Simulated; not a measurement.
System: SrGeB in the AlB2 type, space group P-6m2.

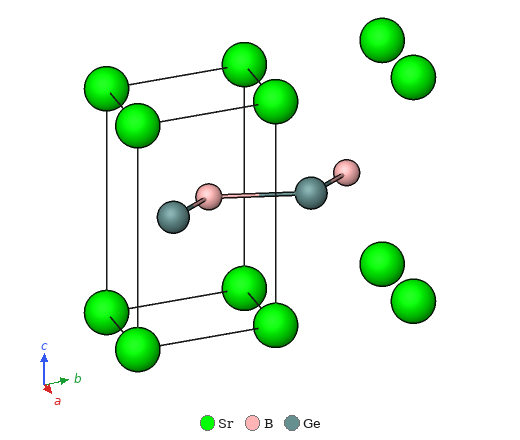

The structure (strontium green, boron pink, germanium teal). 1×2×1 cells are drawn. Some periodic images of atoms are drawn too.

The structure is hexagonal, space group P-6m2 (No. 187). Conventional cell: a = 3.715 Å, b = 3.715 Å, c = 4.725 Å, α = 90.00°, β = 90.00°, γ = 120.00°. Nearest to Sr lie 6 B at 3.19 Å and 6 Ge at 3.19 Å. Nearest to B lie 3 Ge at 2.14 Å and 6 Sr at 3.19 Å. Nearest to Ge lie 3 B at 2.14 Å and 6 Sr at 3.19 Å. Farther neighbours are not listed.

```
Sr B Ge
1.0
     3.71470    0.00000    0.00000
    -1.85735    3.21702    0.00000
     0.00000    0.00000    4.72505
Sr B Ge
1 1 1
Direct
  0.00000 0.00000 0.00000
  0.33333 0.66667 0.50000
  0.66667 0.33333 0.50000
```

Level of theory: DFT PBE, scalar-relativistic, plane waves, PAW; PAW set soft_1. Settings: cutoff 420 eV, 6×6×4 k-mesh, Methfessel-Paxton occupations, smearing width 0.2 eV, 8×8×8 scattering mesh, electron occupations off, 2×2×2 q-mesh, PAW set soft 1. The resistivity is not converged: the component that moves most changes by 63 % between the two finest meshes at 300 K. The structure is a hand-built model.

Phonon-limited, linearised Boltzmann equation on a 8x8x8 mesh.

The structure was built from a prototype and need not be the compound's stable phase.

Give the resistivity against temperature at this level of theory.

Above the Debye range the phonon population grows as T, and so does the scattering: the resistivity is close to linear in T. The resistivity is 33.2 μΩ cm at 300 K (along x), going as T^1.1 above 200 K; 50.0 μΩ cm at 300 K (along z), going as T^1.1 above 200 K.

Resistivity against temperature; values in μΩ cm:

```tsv
temperature (K)	along x	along z
20	0.0230	0.0362
50	1.29	1.92
77	4.12	6.16
100	7.05	10.6
150	13.7	20.8
200	20.3	30.7
300	33.2	50.0
400	45.9	69.0
600	71.0	107
800	95.9	146
```

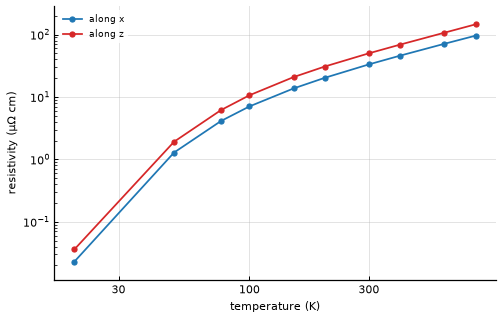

Resistivity, plotted against temperature.

Measured cost: 60 s on 4 threads of Arm Neoverse V1, shared host (DFPT phonons and electron-phonon coupling, PBE, SrGeB, 3 atoms, k-mesh 6×6×4, cutoff 420 eV, q-mesh 2×2×2, dense mesh 8×8×8).

[Logs are printed without paths, hosts, clocks, repeated set-up lines and the standing remarks that a program may print on its own settings, such as how far it seeks lower states.]

[Hosts, paths, dates, database ids (printed as entryN), source tags and the programs' standing remarks are cut or masked in the printed files.]
